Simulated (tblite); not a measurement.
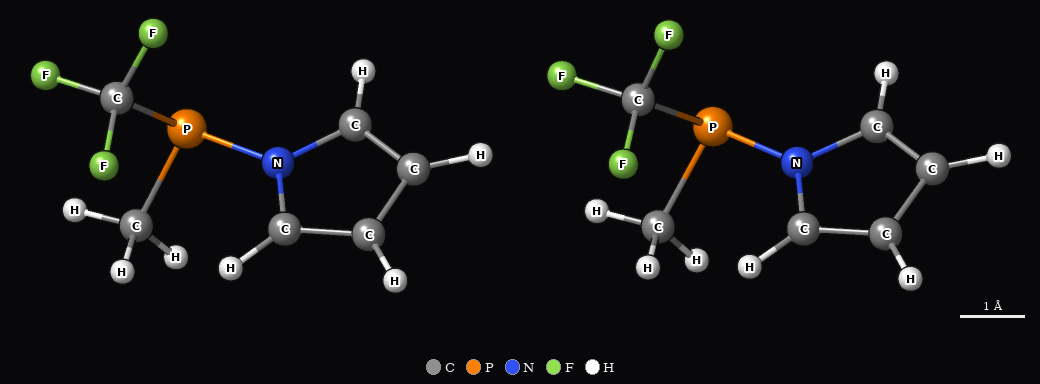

Two geometries of C$_{6}$H$_{7}$F$_{3}$NP, drawn at one scale. One is the start of a relaxation, the other its converged end. A ball-and-stick model, seen at a tilt.

These are results of tblite 0.8.0, GFN2-xTB geometry optimisation, gas phase, not measurements. 

Which of the two is the end point?

Answer. The right one is the relaxed one. Over 41 geometry steps the energy falls by 69.7 kJ/mol. The P atom moves most after the best rigid fit: 0.21 Å. Largest moves by element: P 0.21 Å, F 0.15 Å, H 0.13 Å, N 0.09 Å, C 0.06 Å. Near-neighbour distances that change, for instance: C–P 1.758 → 1.910 Å, C–C 1.391 → 1.358 Å, N–P 1.736 → 1.705 Å, C–N 1.352 → 1.377 Å. Among the angles between lasting bonds that change: P–C–F 108.0° → 115.0°, C–P–C 101.7° → 94.7°, F–C–F 113.5° → 106.9°.
